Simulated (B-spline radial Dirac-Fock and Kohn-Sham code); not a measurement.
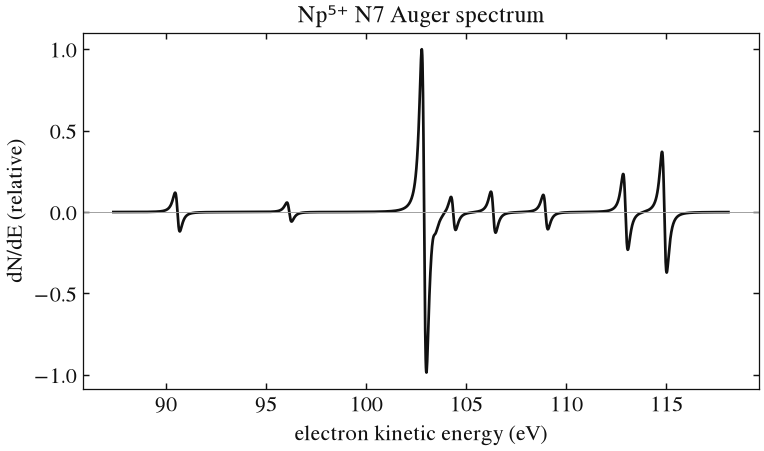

The Auger multiplet of an N7 hole with both final holes in O45, broadened by 0.40 eV full width and differentiated. Kinetic energies count from the vacuum level; very weak lines are left out. Lines are named by their largest jj component, which in light atoms can differ from the customary names. System: the ion Np⁵⁺ in the configuration [Rn] 5f2. The calculation used Dirac–Fock ΔSCF energies in intermediate coupling of the two holes, Coulomb rates, valence shells as spectators (a B-spline radial code).

Question: How wide is the N7 level from this decay?

Answer: 0.0229 eV from this multiplet.

Question: Which line is strongest?

Answer: N7-O4O5 J=4 at 102.9 eV, 46 % of the multiplet.
